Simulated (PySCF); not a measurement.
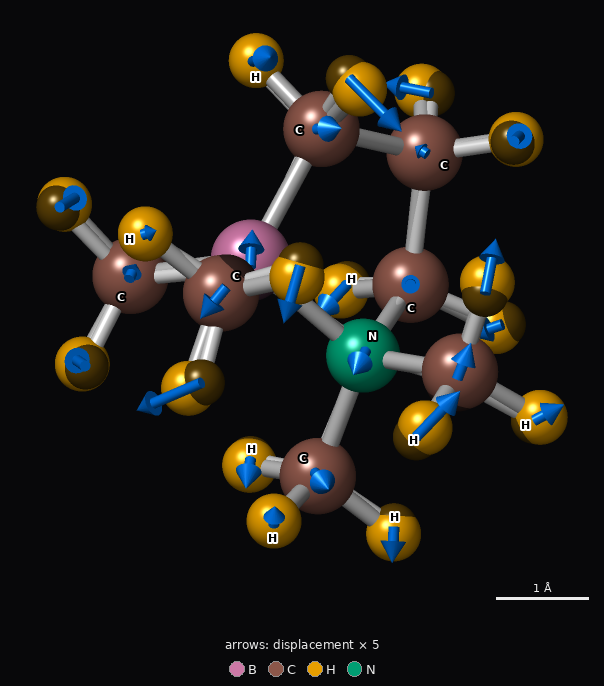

A relaxation of C7H18BN. The starting structure is drawn faded, the final one solid; blue arrows show the displacements, magnified 5 times. The two geometries are superimposed by the best rigid fit.

Style: ball-and-stick. Shown at a tilt.

The start comes from GFN2-xTB. Its atoms were then displaced at random by about 0.03 Å.

Level of theory: PBE0-D3(BJ)/def2-SVP geometry optimisation, gas phase in PySCF 2.14.0, density-fitted response routines. 

Q: Atoms of which element are displaced furthest, and by how much?

A: Hydrogen: up to 0.19 Å, against 0.11 Å for carbon.

Q: What happened in the run?

A: An H atom moves most after the best rigid fit: 0.19 Å. By element the largest moves are H 0.19 Å, C 0.11 Å, B 0.09 Å, N 0.09 Å. Among the contacts that change: C–N 1.357 → 1.482 Å, B–C 1.545 → 1.617 Å, B–C 1.713 → 1.643 Å, C–H 1.168 → 1.098 Å. Among the angles between lasting bonds that change: C–B–N 117.2° → 109.7°, H–C–H 116.0° → 109.3°, N–C–H 113.1° → 106.5°. The energy falls by 24.6 kcal/mol in 12 geometry steps.

Timing: the PBE0-D3(BJ)/def2-SVP geometry optimisation behind this (27 atoms in its input) took 8.1 min (wall time) on one thread of Arm Neoverse V1, with a peak memory of 1.1 GiB. The host was shared with other jobs, which can slow a run.
